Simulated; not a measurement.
Single-point calculation of Ti₃₄Ga₂O₇₂ (part 1 of 2)

Ti₃₄Ga₂O₇₂ (defect cell, 108 atoms in the cell), computed with DFT, HSE06, PAW, plane waves (unnamed code).

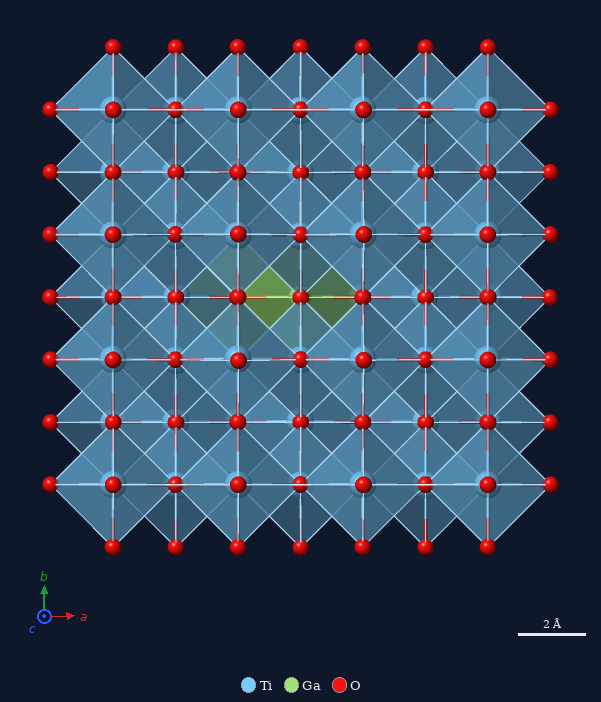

The structure (polyhedral view of the cell of the calculation, along the c axis; polyhedra are completed across the faces of the cell). An atom can appear more than once, as a periodic image.

## The input
```yaml
crystal:
  lattice:
    - [11.311282, 0.000005, -0.000027]
    - [0.000005, 11.311282, -0.000027]
    - [-0.000023, -0.000023, 9.548388]
  atoms:
    - { symbol: Ti, position: [0.999526, 0.000434, 0.999651] }
    - { symbol: Ti, position: [0.999249, 0.334676, 0.000413] }
    - { symbol: Ti, position: [0.999171, 0.666405, 0.000144] }
    - { symbol: Ti, position: [0.333615, 0.000578, 0.002965] }
    - { symbol: Ti, position: [0.332833, 0.335834, 0.000930] }
    - { symbol: Ti, position: [0.332872, 0.665509, 0.000458] }
    - { symbol: Ti, position: [0.665107, 0.000496, 0.998983] }
    - { symbol: Ti, position: [0.665849, 0.333862, 0.999451] }
    - { symbol: Ti, position: [0.665770, 0.667236, 0.999338] }
    - { symbol: Ti, position: [0.000814, 0.165988, 0.249597] }
    - { symbol: Ti, position: [0.003479, 0.499394, 0.253057] }
    - { symbol: Ti, position: [0.000699, 0.832503, 0.249753] }
    - { symbol: Ti, position: [0.334091, 0.168505, 0.249153] }
    - { symbol: Ti, position: [0.334289, 0.830456, 0.249644] }
    - { symbol: Ti, position: [0.667264, 0.165710, 0.249761] }
    - { symbol: Ti, position: [0.664950, 0.499295, 0.249627] }
    - { symbol: Ti, position: [0.667183, 0.832671, 0.250009] }
    - { symbol: Ti, position: [0.168592, 0.998963, 0.751063] }
    - { symbol: Ti, position: [0.167924, 0.332233, 0.750672] }
    - { symbol: Ti, position: [0.167853, 0.665605, 0.750582] }
    - { symbol: Ti, position: [0.500076, 0.998898, 0.747053] }
    - { symbol: Ti, position: [0.500802, 0.333973, 0.749595] }
    - { symbol: Ti, position: [0.500853, 0.663629, 0.749126] }
    - { symbol: Ti, position: [0.834159, 0.999033, 0.750373] }
    - { symbol: Ti, position: [0.834518, 0.333064, 0.749897] }
    - { symbol: Ti, position: [0.834463, 0.664792, 0.749640] }
    - { symbol: Ti, position: [0.166503, 0.166780, 0.500068] }
    - { symbol: Ti, position: [0.168749, 0.500192, 0.500384] }
    - { symbol: Ti, position: [0.166412, 0.833767, 0.500302] }
    - { symbol: Ti, position: [0.499394, 0.169033, 0.500426] }
    - { symbol: Ti, position: [0.499575, 0.830953, 0.500920] }
    - { symbol: Ti, position: [0.832978, 0.166965, 0.500313] }
    - { symbol: Ti, position: [0.830151, 0.500065, 0.497009] }
    - { symbol: Ti, position: [0.832856, 0.833475, 0.500484] }
    - { symbol: Ga, position: [0.335160, 0.499519, 0.252854] }
    - { symbol: Ga, position: [0.498482, 0.499941, 0.497163] }
    - { symbol: O, position: [0.000111, 0.999816, 0.207742] }
    - { symbol: O, position: [0.999776, 0.332719, 0.207769] }
    - { symbol: O, position: [0.999707, 0.666930, 0.207973] }
    - { symbol: O, position: [0.334029, 0.999871, 0.206646] }
    - { symbol: O, position: [0.334609, 0.330924, 0.208032] }
    - { symbol: O, position: [0.334102, 0.668628, 0.208576] }
    - { symbol: O, position: [0.668082, 0.999731, 0.207401] }
    - { symbol: O, position: [0.668900, 0.332099, 0.207455] }
    - { symbol: O, position: [0.668991, 0.667476, 0.207331] }
    - { symbol: O, position: [0.000042, 0.166185, 0.457782] }
    - { symbol: O, position: [0.000855, 0.499917, 0.457132] }
    - { symbol: O, position: [0.999970, 0.833590, 0.458159] }
    - { symbol: O, position: [0.332884, 0.166301, 0.457909] }
    - { symbol: O, position: [0.330312, 0.499298, 0.460483] }
    - { symbol: O, position: [0.332843, 0.834253, 0.458211] }
    - { symbol: O, position: [0.667372, 0.165981, 0.457855] }
    - { symbol: O, position: [0.668516, 0.500079, 0.459648] }
    - { symbol: O, position: [0.667253, 0.833827, 0.458024] }
    - { symbol: O, position: [0.000045, 0.166437, 0.041895] }
    - { symbol: O, position: [0.999883, 0.500013, 0.041223] }
    - { symbol: O, position: [0.999814, 0.833319, 0.042122] }
    - { symbol: O, position: [0.332931, 0.167121, 0.041169] }
    - { symbol: O, position: [0.333083, 0.500072, 0.040668] }
    - { symbol: O, position: [0.333289, 0.832541, 0.041578] }
    - { symbol: O, position: [0.666110, 0.166347, 0.041524] }
    - { symbol: O, position: [0.666198, 0.499858, 0.041218] }
    - { symbol: O, position: [0.666052, 0.833423, 0.041508] }
    - { symbol: O, position: [0.000295, 0.999256, 0.792294] }
    - { symbol: O, position: [0.000161, 0.332326, 0.792016] }
    - { symbol: O, position: [0.000118, 0.665944, 0.792077] }
    - { symbol: O, position: [0.333777, 0.999165, 0.791506] }
    - { symbol: O, position: [0.333207, 0.332709, 0.791884] }
    - { symbol: O, position: [0.333224, 0.665616, 0.792083] }
    - { symbol: O, position: [0.666664, 0.999382, 0.791893] }
    - { symbol: O, position: [0.667388, 0.331845, 0.792069] }
    - { symbol: O, position: [0.667367, 0.666114, 0.792040] }
    - { symbol: O, position: [0.166416, 0.165631, 0.292042] }
    - { symbol: O, position: [0.165127, 0.499385, 0.290345] }
    - { symbol: O, position: [0.166301, 0.833496, 0.292201] }
    - { symbol: O, position: [0.500830, 0.165218, 0.291842] }
    - { symbol: O, position: [0.503353, 0.500120, 0.289489] }
    - { symbol: O, position: [0.500788, 0.833186, 0.292148] }
    - { symbol: O, position: [0.833717, 0.165863, 0.291926] }
    - { symbol: O, position: [0.832805, 0.499532, 0.292902] }
    - { symbol: O, position: [0.833640, 0.833287, 0.292296] }
    - { symbol: O, position: [0.167034, 0.000078, 0.958127] }
    - { symbol: O, position: [0.166324, 0.333335, 0.958015] }
    - { symbol: O, position: [0.166305, 0.667644, 0.958013] }
    - { symbol: O, position: [0.499920, 0.000325, 0.958524] }
    - { symbol: O, position: [0.500456, 0.333844, 0.957998] }
    - { symbol: O, position: [0.500478, 0.666752, 0.958177] }
    - { symbol: O, position: [0.833397, 0.000235, 0.957755] }
    - { symbol: O, position: [0.833592, 0.333490, 0.957992] }
    - { symbol: O, position: [0.833542, 0.667157, 0.958028] }
    - { symbol: O, position: [0.165590, 0.999731, 0.542637] }
    - { symbol: O, position: [0.164679, 0.331991, 0.542699] }
    - { symbol: O, position: [0.164800, 0.667364, 0.542599] }
    - { symbol: O, position: [0.499622, 0.999620, 0.543388] }
    - { symbol: O, position: [0.499547, 0.330863, 0.541507] }
    - { symbol: O, position: [0.499012, 0.668532, 0.542016] }
    - { symbol: O, position: [0.833564, 0.999659, 0.542318] }
    - { symbol: O, position: [0.833980, 0.332534, 0.542091] }
    - { symbol: O, position: [0.833910, 0.666743, 0.542292] }
    - { symbol: O, position: [0.167639, 0.166039, 0.708538] }
    - { symbol: O, position: [0.167506, 0.499602, 0.708794] }
    - { symbol: O, position: [0.167593, 0.833122, 0.708531] }
    - { symbol: O, position: [0.500449, 0.166932, 0.708479] }
    - { symbol: O, position: [0.500586, 0.499398, 0.709409] }
    - { symbol: O, position: [0.500751, 0.832358, 0.708871] }
    - { symbol: O, position: [0.833855, 0.166153, 0.707947] }
    - { symbol: O, position: [0.833843, 0.499450, 0.708797] }
    - { symbol: O, position: [0.833667, 0.833034, 0.708162] }
  symmetry: { detect: false }
kpoints:
  mp_grid: { grid: [1, 1, 1], shift: [0.25, 0.25, 0.25] }
hamiltonian:
  xc: hse06
scf:
  occupations: { method: fermi_dirac, width: 0.01 }
output:
  forces: true
  eigenvalues: true
  populations: true
  eigenstates: { kpoints: [[0.25, 0.25, 0.25]], e_range: [-6.0, 6.0], localisation: true }
```

Machine: 1 × NVIDIA H100 80GB HBM3, 4 threads of AMD EPYC, 45 GiB of memory available, shared host.

Command:
```bash
dft run in.yaml --threads 4 --pin off --max-ram 42750MiB --runs-dir r --events-out ev --progress --plain --backend cuda --devices 0, --max-vram 37GiB
```

## Log
```
Pseudopotentials: kind: paw
Functional definition: HSE06
  parameter a = 0.25
  parameter omega = 0.11/bohr
  exchange = pbe_x - a*pbe_x_sr(omega) + a*exact_x_sr(omega)
  correlation = pbe_c
Crystal: 108 atoms, lattice volume = 1221.669 Å³
Basis set: ecut = 420 eV, 23803 PW (Γ), exchange–correlation on 160×160×128 points (8 copies of the dense FFT grid, shifted against one another)
Bands: 541, of which v1, the nominal top of the filled ones, is band 433 counted from 1 (432 counted from 0)
Symmetry: 1 space group operations
k-points: 1
Non-local potential: Ti, projectors of the file, l = 0: 3, l = 1: 2, l = 2: 3, l = 3: 1
Non-local potential: Ga, projectors of the file, l = 0: 2, l = 1: 2, l = 2: 3, l = 3: 1
Non-local potential: O, projectors of the file, l = 0: 2, l = 1: 2, l = 2: 1
PAW form: soft (Blöchl's): semilocal exchange-correlation on the pseudo side does not see the compensation charge
PAW frozen core: Ti, regenerated for the run's functional, and the local potential with it (the file was generated under x = pbe(κ = 0.804, μ = 0.2195149727645171), c = pbe(β = 0.06672455060314922))
PAW frozen core: Ga, regenerated for the run's functional, and the local potential with it (the file was generated under x = pbe(κ = 0.804, μ = 0.2195149727645171), c = pbe(β = 0.06672455060314922))
PAW frozen core: O, regenerated for the run's functional, and the local potential with it (the file was generated under x = pbe(κ = 0.804, μ = 0.2195149727645171), c = pbe(β = 0.06672455060314922))
PAW one-centre angular grid: Ti, 590 points (default); XC on 64 Gauss nodes
PAW one-centre angular grid: Ga, 590 points (default); XC on 64 Gauss nodes
PAW one-centre angular grid: O, 110 points (default); XC on 96 Gauss nodes
Initial density: superposition of atomic densities (neutral atoms: chi_scale 0, normalization atom), corrected by the library's trained network
Initial wavefunctions: pseudopotential atomic-orbital guess
Functional: x = pbe(κ = 0.804, μ = 0.2195149727645171), c = pbe(β = 0.06672455060314922), warm-up for x = pbe(κ = 0.804, μ = 0.2195149727645171) + 0.25 (exact − pbe) at short range (hse, ω = 0.20786987370883472 Å⁻¹), c = pbe(β = 0.06672455060314922); HSE06 as pw.x's `hse` composes it (authors' and Libxc's form: `xc: wpbeh`)
SCF iter   1: F=—  HF=-133549.125813 eV  |F-HF|=—  |Δ(HF+E_count)|=         —  Δρ=1.18e-2  dr2=2.90e0  ethr=1.77e-3  ⟨swp⟩=6.0  Hψ=2234  notcnv=0
preconditioner: auto → none  [insulator: Δε(μ)=0.047 eV  Ē_g=9.950 eV  σ=0.010 eV  W_gap=0.82  n_scr=346 (ndim 8)  ℏωp=25.9 eV  f_vac=0.102  D(μ)=32.00/eV (n_scr^D=210)]
SCF iter   2: F=—  HF=-133552.486270 eV  |F-HF|=—  |Δ(HF+E_count)|=    3.36e0  Δρ=2.60e-2  dr2=2.03e1  ethr=3.35e-4  ⟨swp⟩=8.0  Hψ=1783  notcnv=0  recentre
SCF iter   3: F=—  HF=-133549.150459 eV  |F-HF|=—  |Δ(HF+E_count)|=    3.34e0  Δρ=8.59e-3  dr2=1.34e0  ethr=3.35e-4  ⟨swp⟩=7.0  Hψ=1667  notcnv=0  defer=5
SCF iter   4: F=—  HF=-133549.071080 eV  |F-HF|=—  |Δ(HF+E_count)|=   7.94e-2  Δρ=6.06e-3  dr2=7.06e-1  ethr=1.54e-4  ⟨swp⟩=5.0  Hψ=1095  notcnv=0  defer=4
SCF iter   5: F=—  HF=-133549.042387 eV  |F-HF|=—  |Δ(HF+E_count)|=   2.87e-2  Δρ=6.30e-3  dr2=9.00e-1  ethr=8.15e-5  ⟨swp⟩=6.0  Hψ=1102  notcnv=0  defer=4
SCF iter   6: F=—  HF=-133549.024908 eV  |F-HF|=—  |Δ(HF+E_count)|=   1.75e-2  Δρ=5.62e-3  dr2=6.08e-1  ethr=8.15e-5  ⟨swp⟩=5.0  Hψ=1112  notcnv=0  defer=5
SCF iter   7: F=—  HF=-133549.001908 eV  |F-HF|=—  |Δ(HF+E_count)|=   2.30e-2  Δρ=2.24e-3  dr2=8.09e-2  ethr=7.02e-5  ⟨swp⟩=4.0  Hψ=1088  notcnv=0
SCF iter   8: F=—  HF=-133549.001757 eV  |F-HF|=—  |Δ(HF+E_count)|=   1.51e-4  Δρ=1.27e-3  dr2=3.07e-2  ethr=9.34e-6  ⟨swp⟩=5.0  Hψ=1101  notcnv=0  defer=5
SCF iter   9: F=—  HF=-133549.001438 eV  |F-HF|=—  |Δ(HF+E_count)|=   3.19e-4  Δρ=8.32e-4  dr2=1.41e-2  ethr=3.54e-6  ⟨swp⟩=5.0  Hψ=1095  notcnv=0  defer=5
SCF iter  10: F=—  HF=-133549.000699 eV  |F-HF|=—  |Δ(HF+E_count)|=   7.39e-4  Δρ=4.40e-4  dr2=2.67e-3  ethr=1.63e-6  ⟨swp⟩=5.0  Hψ=1095  notcnv=0  defer=5
SCF iter  11: F=—  HF=-133549.000665 eV  |F-HF|=—  |Δ(HF+E_count)|=   3.43e-5  Δρ=2.45e-4  dr2=5.07e-4  ethr=3.08e-7  ⟨swp⟩=5.0  Hψ=1075  notcnv=0  defer=5
SCF iter  12: F=—  HF=-133549.000707 eV  |F-HF|=—  |Δ(HF+E_count)|=   4.16e-5  Δρ=1.54e-4  dr2=1.40e-4  ethr=5.85e-8  ⟨swp⟩=5.0  Hψ=1018  notcnv=0  defer=5
SCF iter  13: F=—  HF=-133549.000731 eV  |F-HF|=—  |Δ(HF+E_count)|=   2.48e-5  Δρ=9.38e-5  dr2=6.47e-5  ethr=1.62e-8  ⟨swp⟩=5.0  Hψ=1054  notcnv=0  defer=5
SCF iter  14: F=—  HF=-133549.000742 eV  |F-HF|=—  |Δ(HF+E_count)|=   1.02e-5  Δρ=7.22e-5  dr2=8.96e-5  ethr=7.47e-9  ⟨swp⟩=5.0  Hψ=1086  notcnv=0  defer=5
SCF iter  15: F=—  HF=-133549.000736 eV  |F-HF|=—  |Δ(HF+E_count)|=   5.31e-6  Δρ=2.75e-5  dr2=9.57e-6  ethr=7.47e-9  ⟨swp⟩=4.0  Hψ=990  notcnv=0  defer=5
SCF iter  16: F=—  HF=-133549.000737 eV  |F-HF|=—  |Δ(HF+E_count)|=   3.24e-7  Δρ=1.82e-5  dr2=2.62e-6  ethr=1.11e-9  ⟨swp⟩=5.0  Hψ=1010  notcnv=0  defer=5
SCF iter  17: F=—  HF=-133549.000737 eV  |F-HF|=—  |Δ(HF+E_count)|=   2.93e-8  Δρ=1.90e-5  dr2=5.82e-6  ethr=3.03e-10  ⟨swp⟩=5.0  Hψ=1002  notcnv=0  defer=5
SCF iter  18: F=—  HF=-133549.000736 eV  |F-HF|=—  |Δ(HF+E_count)|=   2.03e-7  Δρ=1.28e-5  dr2=2.50e-6  ethr=3.03e-10  ⟨swp⟩=5.0  Hψ=997  notcnv=0  defer=5
SCF iter  19: F=—  HF=-133549.000736 eV  |F-HF|=—  |Δ(HF+E_count)|=   5.81e-8  Δρ=6.41e-6  dr2=2.69e-7  ethr=2.89e-10  ⟨swp⟩=4.0  Hψ=990  notcnv=0  defer=5
SCF iter  20: F=—  HF=-133549.000736 eV  |F-HF|=—  |Δ(HF+E_count)|=   7.47e-8  Δρ=4.18e-6  dr2=7.28e-8  ethr=3.11e-11  ⟨swp⟩=4.0  Hψ=990  notcnv=0  defer=5
Initial density: handed on by an earlier stage of this run
Initial wavefunctions: those handed on with the density
Functional: x = pbe(κ = 0.804, μ = 0.2195149727645171) + 0.25 (exact − pbe) at short range (hse, ω = 0.20786987370883472 Å⁻¹), c = pbe(β = 0.06672455060314922); HSE06 as pw.x's `hse` composes it (authors' and Libxc's form: `xc: wpbeh`)
Exchange kernel: α = 0.2500, screened, ω = 0.2079 Å⁻¹, Wigner–Seitz truncation, v(0) = 932.1254 eV·Å³, q-mesh 1×1×1, nearest image of the exchange supercell L = 9.55 Å, pair-density grid 60×60×48, without the augmentation charges, whose exchange is taken in its separable form (sized by the pseudopotential files, 80×80×64 at the most), smooth part of the exchange summed in real space on grids 56×64
Frozen-core exchange: fock
eigensolver tolerance schedule calibrated: the retry pair's looser diagonalisation under-reported the residual by θ = 0.40 (0.21/decade); ethr = c·dr2/N_el runs at the constant in force after the calibration composes with the one it found (an armed cap, an earlier calibration), c = 2.3e-2
preconditioner: auto → none  [insulator: Δε(μ)=0.156 eV  Ē_g=12.997 eV  σ=0.010 eV  W_gap=1.00  n_scr=346 (ndim 8)  ℏωp=25.9 eV  f_vac=0.101  D(μ)=0.16/eV (n_scr^D=0)]
hybrid outer 1: dexx = +6.878e-1 eV, tail = 3.04e-1 eV
preconditioner: auto → none  [insulator: Δε(μ)=0.198 eV  Ē_g=12.336 eV  σ=0.010 eV  W_gap=1.00  n_scr=346 (ndim 8)  ℏωp=25.9 eV  f_vac=0.103  D(μ)=0.02/eV (n_scr^D=0)]
hybrid outer 2: dexx = +2.125e-2 eV, tail = 4.16e-3 eV, Δε = 1.11e-1 eV (about 7.29e-3 eV left of the loop's levels), ΔF = 9.94e-2 eV/Å (tail 9.93e-2)
preconditioner: auto → none  [insulator: Δε(μ)=0.197 eV  Ē_g=12.260 eV  σ=0.010 eV  W_gap=1.00  n_scr=346 (ndim 8)  ℏωp=25.9 eV  f_vac=0.104  D(μ)=0.02/eV (n_scr^D=0)]
Mixer restart at iter 11: flushing history
SCF iter  25: F=—  HF=-133522.582694 eV  |F-HF|=—  |Δ(HF+E_count)|=  6.40e-10  Δρ=1.18e-7  dr2=3.78e-10  ethr=1.18e-11 (applied; sched 1.00e-12)  ⟨swp⟩=2.0  Hψ=975  notcnv=0
SCF iter  26: F=—  HF=-133522.582694 eV  |F-HF|=—  |Δ(HF+E_count)|=  3.20e-10  Δρ=3.23e-7  dr2=2.88e-9  ethr=6.55e-12 (applied; sched 1.00e-12)  ⟨swp⟩=6.0  Hψ=986  notcnv=0  recentre
SCF iter  27: F=-133522.582694 eV  HF=-133522.582694 eV  |F-HF|=5.82e-11  |Δ(HF+E_count)|=  2.91e-11  Δρ=7.79e-8  dr2=1.16e-10  ethr=1.18e-11 (applied; sched 1.00e-12)  ⟨swp⟩=2.0  Hψ=975  notcnv=0
SCF 4 converged in 27 iterations: F = -133522.582694 eV  dr2 = 1.16e-10
  Residual-converged pass: ⟨swp⟩=3.0  Hψ=1175  notcnv=0  max |occ|·‖R‖ = 1.7e-7 eV (tolerance 2.7e-7 eV)  dr2=1.35e-10  dr2_onsite=3.59e-12  max |Δocc| = 1.0e-15
  greatest PAW one-centre occupation: 1.000 electrons in one spin orbital (limit 2), on the Ti atom at site 5 (counted from 0), in its partial waves of l = 0
hybrid outer 3: dexx = +3.945e-4 eV, tail = 1.86e-5 eV, Δε = 9.71e-3 eV (about 2.81e-4 eV left of the loop's levels), ΔF = 2.19e-2 eV/Å (tail 4.68e-3)
```

Time and hardware: the HSE06 single point behind this (108 atoms in its input) needed 2.2 min of wall time on one NVIDIA H100 GPU, with 4 threads of AMD EPYC 7R13. The machine was shared, so the time is rough. The unnamed code was a development build.
